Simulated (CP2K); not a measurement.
# 3-methoxypyridine: bond lengths and angles

3-methoxypyridine (C₆H₇NO), its geometry optimised with PBE in CP2K. Hydrogen atoms carry no label.

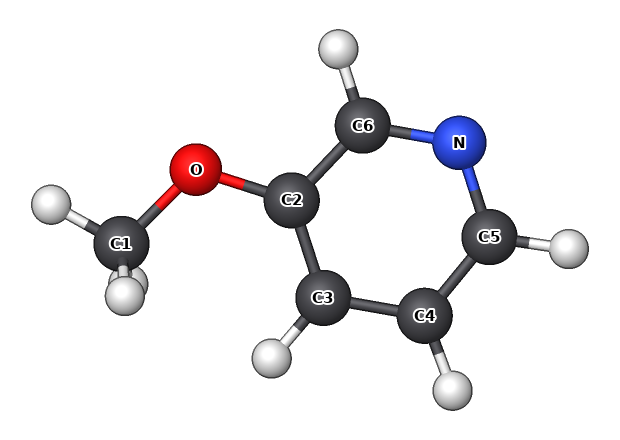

All atoms other than hydrogen lie in one plane, to within 0.01 Å. Among the bonds without hydrogen the shortest is an N–C bond with 1.334 Å, the longest a C–O bond with 1.434 Å.

| bond | length (Å) |
| --- | --- |
| C1–O | 1.434 |
| O–C2 | 1.370 |
| C2–C3 | 1.399 |
| C2–C6 | 1.409 |
| C3–C4 | 1.399 |
| C4–C5 | 1.393 |
| C5–N | 1.349 |
| N–C6 | 1.334 |

| angle | degrees |
| --- | --- |
| C1–O–C2 | 117.2 |
| O–C2–C3 | 125.7 |
| O–C2–C6 | 115.6 |
| C3–C2–C6 | 118.7 |
| C2–C3–C4 | 117.8 |
| C3–C4–C5 | 119.4 |
| C4–C5–N | 123.0 |
| C5–N–C6 | 117.7 |
| C2–C6–N | 123.4 |

Run time: 8.3 min on 2 threads of Arm Neoverse V1, shared host (CP2K, relaxation, PBE, C6H7NO, 15 atoms, basis TZV2P-MOLOPT).
